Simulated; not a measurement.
# One crystal, many levels of theory: ZrSe2 (1T monolayer)

Wanted: a ladder of band gaps for ZrSe2 (1T monolayer), cheapest first.

Main program and level: unnamed code; density functionals, hybrids and G0W0, plane waves, PAW.

In doubt: masses and optical values from hybrid runs of this build are listed as unsure (step 6), which bears on the screening that GW takes from such a start.

**1. Set-up**

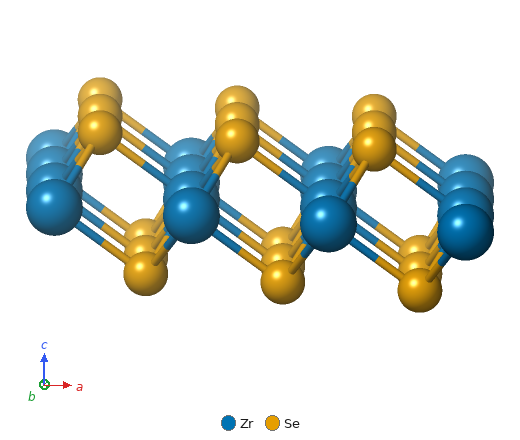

Start, viewed nearly edge on; zirconium blue, selenium orange. 3×3×1 cells are drawn. Some periodic images of atoms are drawn too.

The cell holds 3 atoms: 1 Zr and 2 Se. Cell: a = 3.764 Å, b = 3.764 Å, c = 29.600 Å, α = 90.0°, β = 90.0°, γ = 120.0°. Vacuum lies along c.

The structure was relaxed with PBE-D3(BJ). The runs that relaxed it are not among those shown. The Coulomb interaction is cut off across the vacuum.

**2. PBE on the 6×6×1 mesh**

The cheap functional maps the bands first; the places of the edges decide which points the dearer methods must see.

This step: DFT, PBE, plane waves, PAW; PAW set soft_1.

Contents of input.yaml:

```yaml
crystal:
  lattice:
    - [3.7636577086, 0.0, 0.0]
    - [-1.8818288543, 3.2594231868, 0.0]
    - [0.0, 0.0, 29.6]
  atoms:
    - { symbol: Zr, position: [0.0, 0.0, 0.5] }
    - { symbol: Se, position: [0.3333333333, 0.6666666667, 0.5536515702] }
    - { symbol: Se, position: [0.6666666667, 0.3333333333, 0.4463484298] }
  periodic: [true, true, false]
kpoints:
  mp_grid: { grid: [6, 6, 1] }
  band_path:
    path:
      - [0, 0, 0]
      - [0.5, 0, 0]
      - [0.3333333333333, 0.3333333333333, 0]
      - [0, 0, 0]
    npoints: 10
hamiltonian:
  xc: pbe
  pseudopotentials: { kind: paw, paw: { folder: soft_1 } }
scf:
  occupations: { method: fermi_dirac, width: 0.02 }
  n_extra_bands: 5
output:
  eigenvalues: true
  write_density: true
  write_potential: true
  elf: true
  volumetric_format: npy
```

Run with:

```bash
$ dft run input.yaml --threads 8 --pin off --max-ram 17510MiB --backend cpu --events-out ev --progress --plain --runs-dir out
```

Numbers of over 12 decimals in the logs are rounded to 6 here.

What it wrote:

```text
scf.n_extra_bands = 5 over 22 filled bands (N_el = 44.0): the run solves 27 bands
Engine: dft, aarch64-unknown-linux-gnu
Pseudopotentials: kind: paw
Pseudopotential: Zr, paw, valence charge 12, recommended cutoff 420 eV (normal), soft_1/Zr.paw
Pseudopotential: Se, paw, valence charge 16, recommended cutoff 420 eV (normal), soft_1/Se.paw
Functional definition: PBE
  parameter kappa = 0.804
  parameter beta = 0.066725
  exchange = pbe_x(kappa = kappa, mu = beta*pi^2/3)
  correlation = pbe_c(beta = beta)
Crystal: 3 atoms, lattice volume = 363.114 Å³
Basis set: ecut = 420 eV, 7131 PW (Γ)
Bands: 27, of which v1, the nominal top of the filled ones, is band 22 counted from 1 (21 counted from 0)
Symmetry: 12 space group operations
Space group: P-3m1 (ITA 164), of the structure as read, at distance tolerance 7.1e-5 Å
k-points: 7 of 36
Non-local potential: Zr, projectors of the file, l = 0: 3, l = 1: 2, l = 2: 2, l = 3: 1
Non-local potential: Se, projectors of the file, l = 0: 2, l = 1: 2, l = 2: 3, l = 3: 1
PAW form: soft (Blöchl's): semilocal exchange-correlation on the pseudo side does not see the compensation charge
PAW one-centre angular grid: Zr, 590 points (default); XC on 64 Gauss nodes
PAW one-centre angular grid: Se, 590 points (default); XC on 64 Gauss nodes
Initial density: superposition of atomic densities (neutral atoms: chi_scale 0, normalization atom)
Initial wavefunctions: pseudopotential atomic-orbital guess
Functional: x = pbe(κ = 0.804, μ = 0.219515), c = pbe(β = 0.066725)
SCF iter   1: F=—  HF=-15126.574140 eV  |F-HF|=—  |Δ(HF+E_count)|=         —  Δρ=1.76e-2  dr2=1.74e0  ethr=3.10e-3  ⟨swp⟩=13.7  Hψ=1173  notcnv=0
preconditioner: auto → Resta (q_TF=auto, 1.919 Å⁻¹)  ε∞=1.9  [insulator: Δε(μ)=1.007 eV  Ē_g=8.370 eV  σ=0.020 eV  W_gap=1.00  n_scr=18 (ndim 8)  ℏωp=7.8 eV  f_vac=0.761  D(μ)=0.00/eV (n_scr^D=0)  ε∞_Penn≈1.9  vacuum switching on, ρ_ref=5.1e-3 e/Å³]
SCF iter   2: F=—  HF=-15126.124669 eV  |F-HF|=—  |Δ(HF+E_count)|=   4.49e-1  Δρ=7.49e-3  dr2=3.18e-1  ethr=3.10e-3  ⟨swp⟩=4.0  Hψ=434  notcnv=0  defer=6
SCF iter   3: F=—  HF=-15126.099529 eV  |F-HF|=—  |Δ(HF+E_count)|=   2.51e-2  Δρ=4.74e-3  dr2=1.54e-1  ethr=7.23e-4  ⟨swp⟩=3.6  Hψ=346  notcnv=0  defer=6
SCF iter   4: F=—  HF=-15126.078624 eV  |F-HF|=—  |Δ(HF+E_count)|=   2.09e-2  Δρ=1.82e-3  dr2=9.45e-3  ethr=3.50e-4  ⟨swp⟩=3.4  Hψ=346  notcnv=0  defer=6
SCF iter   5: F=—  HF=-15126.079278 eV  |F-HF|=—  |Δ(HF+E_count)|=   6.54e-4  Δρ=2.92e-4  dr2=4.63e-4  ethr=2.15e-5  ⟨swp⟩=3.6  Hψ=355  notcnv=0  defer=5
SCF iter   6: F=—  HF=-15126.079337 eV  |F-HF|=—  |Δ(HF+E_count)|=   5.83e-5  Δρ=1.21e-4  dr2=2.92e-5  ethr=1.05e-6  ⟨swp⟩=3.1  Hψ=389  notcnv=0  defer=5
SCF iter   7: F=—  HF=-15126.079336 eV  |F-HF|=—  |Δ(HF+E_count)|=   4.86e-7  Δρ=2.54e-5  dr2=1.66e-6  ethr=6.64e-8  ⟨swp⟩=3.1  Hψ=315  notcnv=0  defer=5
SCF iter   8: F=—  HF=-15126.079336 eV  |F-HF|=—  |Δ(HF+E_count)|=   1.56e-7  Δρ=7.09e-6  dr2=1.17e-7  ethr=3.78e-9  ⟨swp⟩=3.1  Hψ=321  notcnv=0  defer=5
SCF iter   9: F=-15126.079336 eV  HF=-15126.079336 eV  |F-HF|=6.21e-9  |Δ(HF+E_count)|=   9.43e-9  Δρ=8.31e-7  dr2=4.65e-9  ethr=2.27e-10  ⟨swp⟩=11.3  Hψ=715  notcnv=0
SCF 1 converged in 9 iterations: F = -15126.079336 eV  dr2 = 4.65e-9
[...]
NSCF: frozen V_eff on 31 k-points
WARN: The output density's exchange-correlation potential varies sharply where the density is thin. Do not read a vacuum level from v_tot or v_xc, or from such a field of the output density. On a cell that repeats whose density bears no net charge and no dipole along the vacuum's axis use v_es (v_loc + v_h of the components); under efield.dipole_correction with no amplitude use v_es + v_field, which holds any externa [...]
SCF converged after 9 iterations
Free energy (F): -15126.079336 eV
Harris-Foulkes:  -15126.079336 eV  (|F-HF|=6.21e-9)
Internal energy: -15126.079333 eV  (E = F + TS)
E sigma→0 (E₀):  -15126.079335 eV
Entropy (-TS):   -0.000003 eV (-0.001 meV/atom)
Fermi energy:    -5.342320 eV
--- Per-component energies (eV) ---
  E_band       = -1522.487326
  E_kinetic    = 537.204580
  E_local      = -88078.475421  (includes V_loc(G=0)·N_el)
  E_nonlocal   = -636.261801
  E_hartree    = 43744.622342
  E_xc         = -325.814853
  E_vxc        = -364.609964  (∫ρ·V_xc dr)
  E_paw        = -7223.280308  (= ΣΔE_a)
  E_vpaw       = -469.583091  (= ΣTr[D̂ρ^β])
  E_aug_tail   = -0.000783  (compensation charges beyond the density's cutoff)
  E_ewald      = 36855.926911
  E_smearing   = -0.000003  (= −TS)
  E_closure    = -0.000000  (closes the sum)
  Σ components = -15126.079336   (vs F -15126.079336, Δ=0.00e0)
--- Band table (eV; the first three rows and the last of 7) ---
  k-point 0: bands = [... 18 lower, -8.0573, -6.7532, -5.5383, -5.5383, -4.4470, -4.4470, -3.9018, -1.0521, ... 1 higher]
  k-point 1: bands = [... 18 lower, -7.9445, -7.1724, -6.3167, -6.2182, -4.5027, -3.6889, -3.4027, -1.9485, ... 1 higher]
  k-point 2: bands = [... 18 lower, -8.2987, -7.9174, -6.7568, -6.6176, -4.9536, -3.1006, -2.8459, -1.2781, ... 1 higher]
  k-point 6: bands = [... 18 lower, -9.0228, -7.7191, -7.7191, -7.5742, -3.6659, -3.1293, -3.1293, -1.1247, ... 1 higher]
```

It took 1.8 s on 8 threads of Arm Neoverse V1, shared host; peak memory 0.72 GiB.

The column dr2 measures how far the density is from self-consistency, as an energy; F and HF (Harris–Foulkes) agree once it is small.

This step gave:

```yaml
filled_bands: 22
gap: 0.4000 eV
valence_top_at: Γ
conduction_bottom_at: M
least_direct_gap: 1.091 eV
cell_height: 29.60 Å
thickness_between_outer_atoms: 3.176 Å
ionisation_potential_top_face: 5.538 eV
electron_affinity_top_face: 5.138 eV
```

The gap is indirect, with the least direct gap 0.69 eV higher.

**3. PBE+SOC on the 6×6×1 mesh**

Spin-orbit coupling can split or shift the edges; a non-collinear run measures by how much.

This step: DFT, PBE with spin-orbit coupling, plane waves, PAW; PAW set soft_1.

input.yaml, the sections that differ from step 2:

```yaml
kpoints:
  mp_grid: { grid: [6, 6, 1] }
  band_path:
    path: [[0.0, 0.0, 0.0], [0.5, 0.0, 0.0], [0.3333333333, 0.3333333333, 0.0]]
    npoints: 1
hamiltonian:
  xc: pbe
  pseudopotentials: { kind: paw_fr, paw: { folder: soft_1 } }
scf:
  occupations: { method: fermi_dirac, width: 0.02 }
  n_extra_bands: 10
magnetization:
  noncollinear: true
  spin_orbit: true
# crystal, output: as in step 2
```

What it wrote:

```text
[...]
non-collinear run that drives no moment, with spin-orbit: no starting moment large enough to seed its density (crystal.atoms[].spin), no starting occupations that ask for one, no magnetisation constraint and no magnetic field, so the semilocal B_xc is pinned to zero
Crystal: 3 atoms, lattice volume = 363.114 Å³
Basis set: ecut = 420 eV, 7131 PW (Γ)
Bands: 54, of which v1, the nominal top of the filled ones, is band 44 counted from 1 (43 counted from 0)
Symmetry: 12 space group operations + 12 with time reversal
[...]
k-points: 7 of 36
Projection manifold: j_resolved (fully-relativistic pseudo-atomic orbitals)
[...]
SCF iter   1: F=—  HF=-15127.766475 eV  |F-HF|=—  |Δ(HF+E_count)|=         —  Δρ=1.76e-2  dr2=1.74e0  dr2_m=0.00e0 (ungated)  ethr=3.10e-3  |M|=0.00e0 ∫|m|=0.00e0 μB  |m|>n=0.0e0 m-floor=0.0e0 τ_xc=0.0e0  β_m=0.30  ⟨swp⟩=14.4  Hψ=1174  notcnv=0
[...]
SCF converged after 9 iterations
Magnetization: |M| = 0.0000 μB,  M = (+0.0000, +0.0000, +0.0000) μB
Absolute magnetization: 0.0000 μB (∫|m|)
  site 0: m = (+0.0000, +0.0000, +0.0000) μB, |m| = 0.0000 μB  (R = 1.11 Å)
  site 1: m = (+0.0000, +0.0000, +0.0000) μB, |m| = 0.0000 μB  (R = 1.11 Å)
  site 2: m = (+0.0000, +0.0000, +0.0000) μB, |m| = 0.0000 μB  (R = 1.11 Å)
Free energy (F): -15127.264614 eV
[...]
Internal energy: -15127.264554 eV  (E = F + TS)
E sigma→0 (E₀):  -15127.264584 eV
Entropy (-TS):   -0.000060 eV (-0.020 meV/atom)
Fermi energy:    -5.266886 eV
[...]
--- Band table (eV; the first three rows and the last of 7) ---
  k-point 0: bands = [... 40 lower, -5.6653, -5.6653, -5.3782, -5.3782, -4.4483, -4.4483, -4.4400, -4.4400, ... 6 higher]
  k-point 1: bands = [... 40 lower, -6.3714, -6.3714, -6.1402, -6.1402, -4.4986, -4.4986, -3.6879, -3.6879, ... 6 higher]
  k-point 2: bands = [... 40 lower, -6.8218, -6.8218, -6.5475, -6.5475, -4.9487, -4.9487, -3.1008, -3.1008, ... 6 higher]
  k-point 6: bands = [... 40 lower, -7.7123, -7.7123, -7.5426, -7.5426, -3.6629, -3.6629, -3.1710, -3.1710, ... 6 higher]
```

The job ended after 7.9 s (8 threads; peak memory 1.8 GiB).

This step gave:

* gap: 0.2447 eV
* valence top at: Γ
* conduction bottom at: M
* least direct gap: 0.9299 eV
* cell height: 29.60 Å
* thickness between outer atoms: 3.176 Å
* ionisation potential (top face): 5.378 eV
* electron affinity (top face): 5.134 eV

The gap stands −0.16 eV against PBE.

**4. HSE06 on the 6×6×1 mesh**

HSE06 mixes in a quarter of exact exchange at short range. Exchange couples all pairs of k points, which makes a full band path dear, so levels are read on the mesh and at chosen points.

This step: DFT, HSE06, plane waves, PAW; PAW set soft_1.

input.yaml, the sections that differ from step 3:

```yaml
hamiltonian:
  xc: hse06
  pseudopotentials: { kind: paw, paw: { folder: soft_1 } }
scf:
  occupations: { method: fixed }
  n_extra_bands: 5
output:
  eigenvalues: true
# crystal, kpoints: as in step 3
# magnetization: removed
```

What it wrote:

```text
[...]
davidson cushion auto → on  (no smearing: the cushion is to keep the highest requested band from converging to the state above it; pin scf.eigensolver.cushion to override)
Crystal: 3 atoms, lattice volume = 363.114 Å³
Basis set: ecut = 420 eV, 7131 PW (Γ)
Bands: 27, of which v1, the nominal top of the filled ones, is band 22 counted from 1 (21 counted from 0)
Symmetry: 12 space group operations
[...]
k-points: 7 of 36
[...]
k-point 0: bands = [... 18 lower, -8.9050, -7.3972, -6.0881, -6.0881, -4.2327, -4.2327, -3.6000, -0.7970, ... 1 higher]
  k-point 1: bands = [... 18 lower, -8.7888, -7.8349, -6.9449, -6.7849, -4.3083, -3.4261, -3.0841, -1.7042, ... 1 higher]
  k-point 2: bands = [... 18 lower, -9.1367, -8.7583, -7.4417, -7.2890, -4.8122, -2.7206, -2.4429, -0.9725, ... 1 higher]
  k-point 6: bands = [... 18 lower, -9.9730, -8.5187, -8.5187, -8.4013, -3.3368, -2.7660, -2.7660, -0.8156, ... 1 higher]
  the weakly bound empty levels are not read free of the cell's end (exact_exchange)
[key lines of the parts left out:]
Free energy (F): -15131.694962 eV
Fermi energy:    -6.088108 eV
```

Elapsed: 40 s, on 8 threads; peak memory 5.2 GiB; 4.7 min of CPU time.

Numbers from this step:

| Quantity | Value |
| --- | --- |
| gap | 1.063 eV |
| valence top at | Γ |
| conduction bottom at | M |
| least direct gap | 1.855 eV |
| ionisation potential (top face) | 6.088 eV |
| electron affinity (top face) | 5.025 eV |

The gap stands +0.66 eV against PBE.

**5. G0W0@PBE, 6×6×1 mesh, 535 empty bands, screening to 75 eV, PAW set soft_1 files**

Now the one-shot GW correction: screening in the RPA, then the self-energy of the levels asked for. This step takes PAW set soft_1 files.

This step: G0W0 on PBE, plane waves, PAW; PAW set soft_1.

input.yaml, as its differences from that of step 4:

```diff
@@ -12,7 +12,4 @@
   mp_grid: { grid: [6, 6, 1] }
-  band_path:
-    path: [[0.0, 0.0, 0.0], [0.5, 0.0, 0.0], [0.3333333333, 0.3333333333, 0.0]]
-    npoints: 1
 hamiltonian:
-  xc: hse06
+  xc: pbe
   pseudopotentials: { kind: paw, paw: { folder: soft_1 } }
@@ -20,4 +17,8 @@
   occupations: { method: fixed }
-  n_extra_bands: 5
-output:
-  eigenvalues: true
+  convergence: { dr2_threshold: 1.0e-10 }
+gw:
+  n_empty_bands: 535
+  ecut_chi: 75.0
+  qp_bands: [v2, c2]
+  qp_kpoints: band_edges
+  screening: { model: contour_deformation }
```

What it wrote:

```text
[...]
Crystal: 3 atoms, lattice volume = 363.114 Å³
Basis set: ecut = 420 eV, 7131 PW (Γ)
Bands: 27, of which v1, the nominal top of the filled ones, is band 22 counted from 1 (21 counted from 0)
Symmetry: 12 space group operations
[...]
k-points: 7 of 36
[...]
1    24     -3.6889   -11.1091    -4.8402   -16.4785  0.6600    -3.1346    -3.1596  root
[...]
5    21     -7.6340   -17.0164     2.1860   -14.4367  0.6520    -8.0396    -8.0277  root
     5    22     -7.0652   -17.1498     2.2218   -14.4921  0.6606    -7.5183    -7.5010  root
     5    23     -4.2848   -10.4125    -4.4357   -15.3226  0.6707    -3.7918    -3.8104  root
     5    24     -3.1895   -10.5236    -5.3752   -16.4600  0.6481    -2.6033    -2.6284  root
[key lines of the parts left out:]
SCF converged after 10 iterations
Free energy (F): -15126.079336 eV
Fermi energy:    -5.538258 eV
```

Run time: 2.3 min. Hardware: 8 threads; peak memory 5.5 GiB; 18 min of CPU time.

This step gave:

* bands summed: 557
* plane waves in the screening matrix: 551
* G0W0 gap on the mesh: 1.203 eV
* k of the valence top: 0, 0, 0
* k of the conduction bottom: 0, -0.5, 0
* starting gap on the mesh: 0.4000 eV
* least direct G0W0 gap on the computed points: 2.008 eV

The gap on the mesh goes from 0.40 eV to 1.20 eV, a correction of +0.80 eV. Between the two edge states, bare exchange in place of the xc potential would open the gap by 6.25 eV, and correlation takes back 5.45 eV.

**6. G0W0@HSE06, 6×6×1 mesh, 248 empty bands, screening to 45 eV, PAW set soft_1 files**

The same correction from a different start measures what one shot leaves open. Bands and cutoff are not those of the step before, so part of the change comes from them.

This step: G0W0 on HSE06, plane waves, PAW; PAW set soft_1.

input.yaml, as its differences from that of step 5:

```diff
@@ -13,3 +13,3 @@
 hamiltonian:
-  xc: pbe
+  xc: hse06
   pseudopotentials: { kind: paw, paw: { folder: soft_1 } }
@@ -17,6 +17,5 @@
   occupations: { method: fixed }
-  convergence: { dr2_threshold: 1.0e-10 }
 gw:
-  n_empty_bands: 535
-  ecut_chi: 75.0
+  n_empty_bands: 248
+  ecut_chi: 45
   qp_bands: [v2, c2]
```

What it wrote:

```text
[...]
Crystal: 3 atoms, lattice volume = 363.114 Å³
Basis set: ecut = 420 eV, 7131 PW (Γ)
Bands: 27, of which v1, the nominal top of the filled ones, is band 22 counted from 1 (21 counted from 0)
Symmetry: 12 space group operations
[...]
k-points: 7 of 36
[...]
SCF iter   7: F=-15126.081346 eV  HF=-15126.081349 eV  |F-HF|=3.44e-6  |Δ(HF+E_count)|=   1.84e-5  Δρ=3.58e-5  dr2=5.56e-6  ethr=1.63e-7  ⟨swp⟩=4.0  Hψ=558  notcnv=0
[...]
1    23     -4.3083    -9.8537    -4.0762   -14.5181  0.7397    -3.7068    -3.7199  root
     1    24     -3.4261   -10.5573    -4.3858   -15.5465  0.7244    -2.8067    -2.8227  root
[...]
5    21     -8.4074   -17.0783     2.0956   -15.0323  0.7173    -8.3578    -8.3578  root
     5    22     -7.8018   -17.1933     2.1093   -15.1096  0.7296    -7.7762    -7.7762  root
     5    23     -4.0923    -9.9082    -3.9721   -14.4505  0.7368    -3.5087    -3.5221  root
     5    24     -2.8383   -10.1192    -4.7115   -15.4026  0.7146    -2.2530    -2.2664  root
[key lines of the parts left out:]
Free energy (F): -15131.694962 eV
Fermi energy:    -6.088109 eV
```

It took 3 min on 8 threads; peak memory 8.9 GiB; 22 min of CPU time.

This step gave:

* bands summed: 270
* plane waves in the screening matrix: 237
* G0W0 gap on the mesh: 1.527 eV
* k of the valence top: 0, 0, 0
* k of the conduction bottom: 0, -0.5, 0
* starting gap on the mesh: 1.063 eV
* least direct G0W0 gap on the computed points: 2.365 eV

Against the run with 6×6×1 mesh, 535 empty bands, screening to 75 eV, PAW set soft_1 files on PBE, the gap moves by +0.32 eV, while the start moved by +0.66 eV.

**7. The ladder**

Times are wall times on 8 threads of Arm Neoverse V1, shared host, good to a factor of about two. G0W0 rows are gaps on the mesh, lowered by the amount that the mesh misses the start's edges, a rough step that assumes the same correction there, and left as they are where G0W0 moved an edge. Each GW time includes its own self-consistent start, and the row with a band path holds that path's cost.

| level | mesh | empty bands, cutoff | gap (eV) | least direct gap (eV) | time |
| --- | --- | --- | --- | --- | --- |
| PBE | 6×6×1 | - | 0.40 | 1.09 | 1.8 s |
| PBE+SOC | 6×6×1 | - | 0.24 | 0.93 | 7.9 s |
| HSE06 | 6×6×1 | - | 1.06 | 1.86 | 40 s |
| G0W0@PBE | 6×6×1 | 535, 75 eV | 1.20 | - | 2.3 min |
| G0W0@HSE06 | 6×6×1 | 248, 45 eV | 1.53 | - | 3 min |

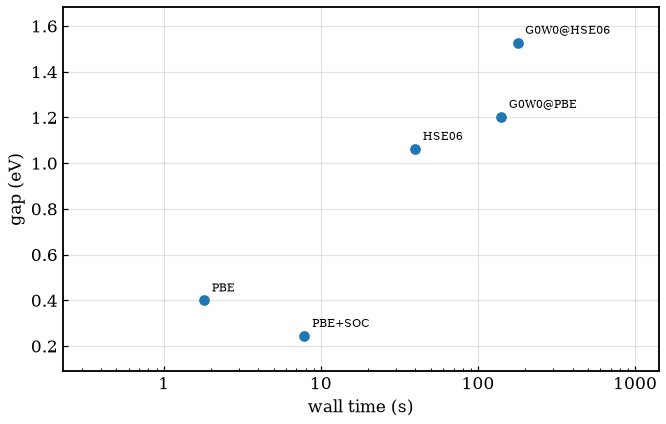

Gap against wall time for each level.

**8. What came out**

```
PBE              : 0.40 eV
PBE+SOC          : 0.24 eV
HSE06            : 1.06 eV
G0W0@PBE         : 1.20 eV (557 bands)
G0W0@HSE06       : 1.53 eV (270 bands)
how G0W0 is read : gap on the mesh, lowered by the amount that the mesh misses the start's edges, a rough step that assumes the same correction there
known limits     : not at the basis limit; coarse mesh for a sheet; no spin-orbit coupling
```

The lowest rung within 0.25 eV of G0W0@PBE is HSE06 (1.06 eV), though that yardstick moves with the start of G0W0. Of the functionals, HSE06 lies nearest G0W0@PBE (−0.14 eV), at 0.28 times its time. The G0W0 values span 0.32 eV over their starting points, which themselves span 0.66 eV; the highest and lowest are at different counts of bands, so the spread is not like for like. Spin-orbit coupling changes the PBE gap by −0.16 eV; only rows marked SOC hold it. The G0W0 rows differ in bands and cutoff, so their differences hold a basis part of either sign. Bands and cutoff are finite, so the gap is not at the basis limit. The miss can reach some tenths of an eV and take either sign; the mesh is an error of its own. The mesh in the plane is coarse for a sheet; gap and any exciton binding can still move on denser ones.

[Paths, hosts, dates, memory and timing lines, banners, echoed tables and standing remarks are left out of the program output.]

[Logs are printed without paths, hosts, clocks, repeated set-up lines and the standing remarks that a program may print on its own settings, such as how far it seeks lower states.]

[Runs of the session that timed out or met a known fault of the program may be left out.]

[Cells called generated may have been cut or substituted from an entry of the Crystallography Open Database or the Materials Project.]

[Hosts, paths, dates, database ids (printed as entryN), source tags and the programs' standing remarks are cut or masked in the printed files.]
